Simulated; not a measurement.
# The band structure of 1T-SnSe₂ bilayer in an electric field

1T-SnSe₂ bilayer, with a = 3.835 Å in the plane. A PBE calculation by the program (a plane-wave cutoff of 420 eV and 12 × 12 × 1 k-points). The field stands at right angles to the layer. Each panel has its zero at its own valence-band top.

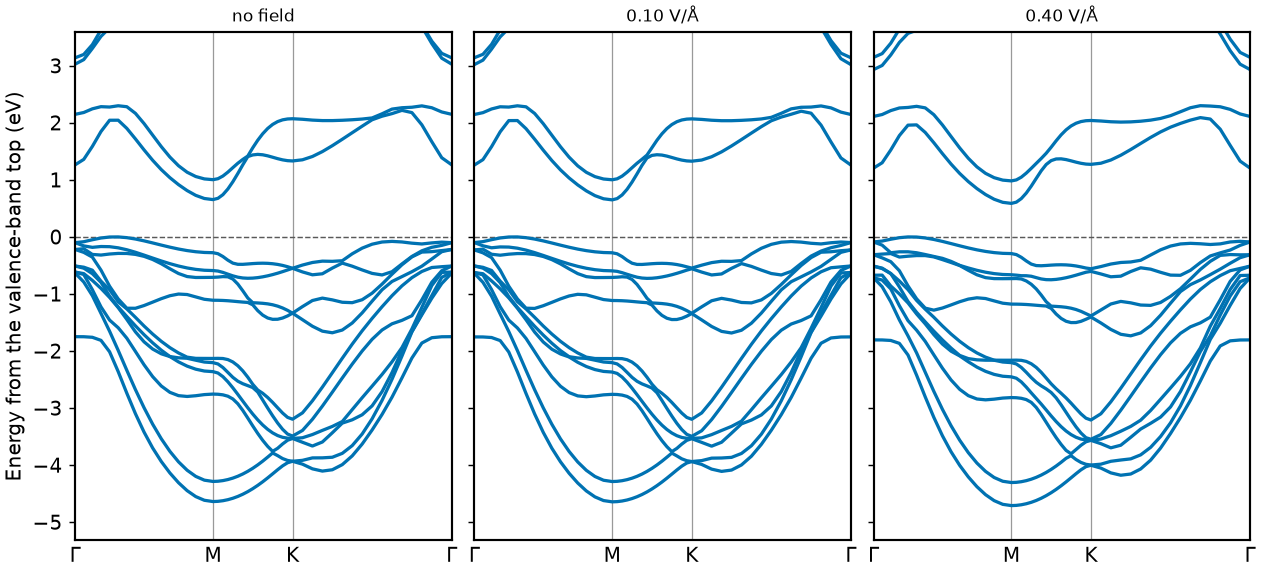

| field | gap on the path (eV) | smallest vertical gap (eV) | valence top | conduction bottom |
| --- | --- | --- | --- | --- |
| no field | 0.65 | 0.93 | between Γ and M (about 31 % of the way from Γ) | M |
| 0.10 V/Å | 0.65 | 0.93 | between Γ and M (about 31 % of the way from Γ) | M |
| 0.40 V/Å | 0.59 | 0.88 | between Γ and M (about 25 % of the way from Γ) | M |

The gap on this path is largest with no field, 0.65 eV, and smallest with 0.40 V/Å, 0.59 eV. Spin–orbit coupling is left out.

What the underlying runs cost (PBE-D3(BJ), SnSe2, 6 atoms, k-mesh 12×12×1, cutoff 420 eV), all on 4 threads of Arm Neoverse V2, shared host:

| run | runs | wall time |
| --- | --- | --- |
| SCF, bands and DOS | 1 | 22 s |
| SCF and bands | 2 | 23 s each |
